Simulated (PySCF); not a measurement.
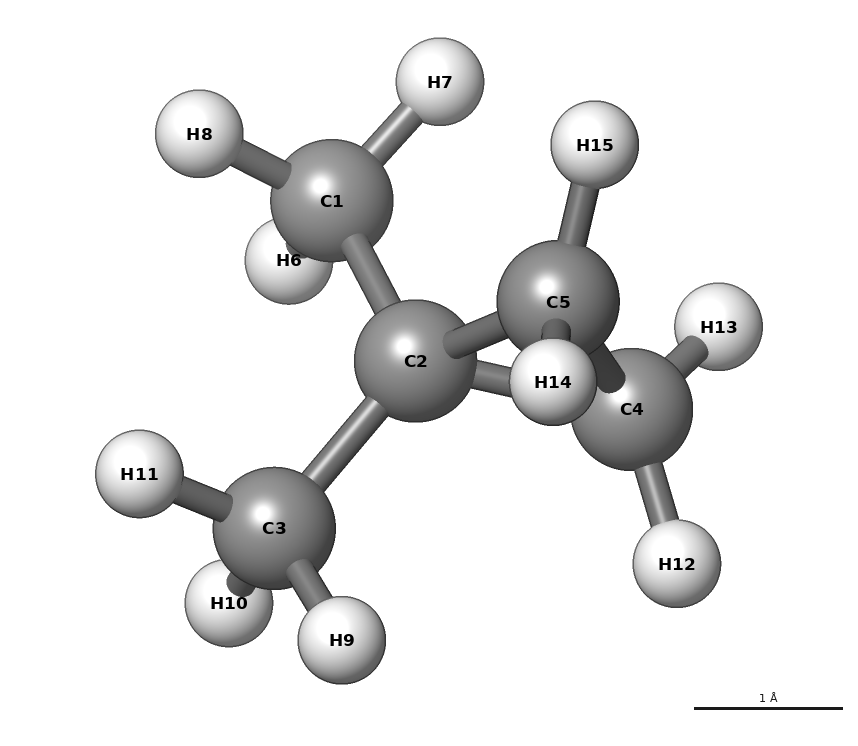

Atoms carry their numbers in the input. The computed structure is the end point of a PBE0-D3(BJ)/def2-SVP optimisation. No frequency run is at hand to confirm it as a minimum.

Give the bond lengths.

```
  bond  length (Å)   order
 C1–C2       1.510  single
 C1–H6       1.102  single
 C1–H7       1.101  single
 C1–H8       1.102  single
 C2–C3       1.510  single
 C2–C4       1.503  single
 C2–C5       1.503  single
 C3–H9       1.101  single
C3–H10       1.102  single
C3–H11       1.102  single
 C4–C5       1.503  single
C4–H12       1.094  single
C4–H13       1.094  single
C5–H14       1.094  single
C5–H15       1.094  single
```

Timing: the PBE0-D3(BJ)/def2-SVP geometry optimisation behind this (15 atoms in its input) took 13 s on one thread (processor not recorded).
